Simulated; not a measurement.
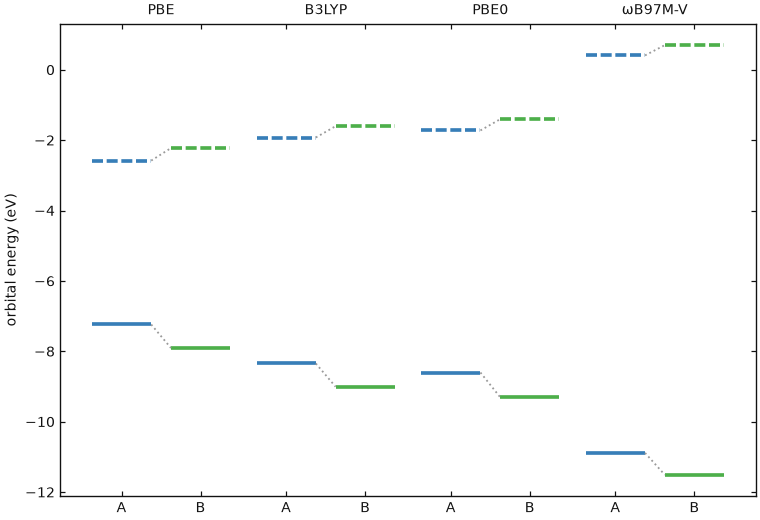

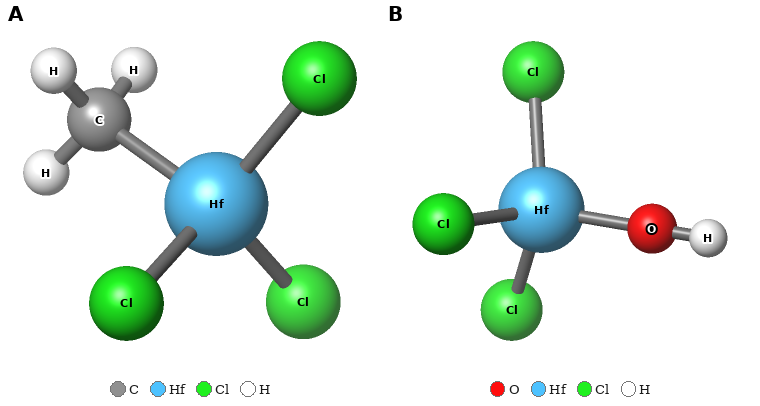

One change: A, CH₃Cl₃Hf (SMILES [CH3][Hf]([Cl])([Cl])[Cl]), becomes B, HfHOCl₃ (SMILES [OH][Hf]([Cl])([Cl])[Cl]). CH₃ on Hf is replaced by OH. HOMO (solid) and LUMO (dashed) computed in def2-TZVPP at PBE0-D4/def2-TZVP geometries, both minima by their frequencies, gas phase. Empty levels above zero depend strongly on the basis.

What does the change do to HOMO and LUMO?

Answer. PBE: the HOMO falls by 0.67 eV, the LUMO rises by 0.36 eV, and the separation goes from 4.66 to 5.68 eV. B3LYP: the HOMO falls by 0.66 eV, the LUMO rises by 0.32 eV, and the separation goes from 6.42 to 7.40 eV. PBE0: the HOMO falls by 0.70 eV, the LUMO rises by 0.32 eV, and the separation goes from 6.88 to 7.90 eV. ωB97M-V: the HOMO falls by 0.62 eV, the LUMO rises by 0.29 eV, and the separation goes from 11.30 to 12.21 eV.

Do the functionals agree on the effect?

Answer. They agree on the direction for both levels; the HOMO shift lies between −0.70 and −0.62 eV and the LUMO shift between 0.29 and 0.36 eV, while the separations themselves differ by up to 6.6 eV between functionals.

Known limits of this run: core potentials past krypton; spin-orbit coupling is left out, and with Hf it can shift these values.
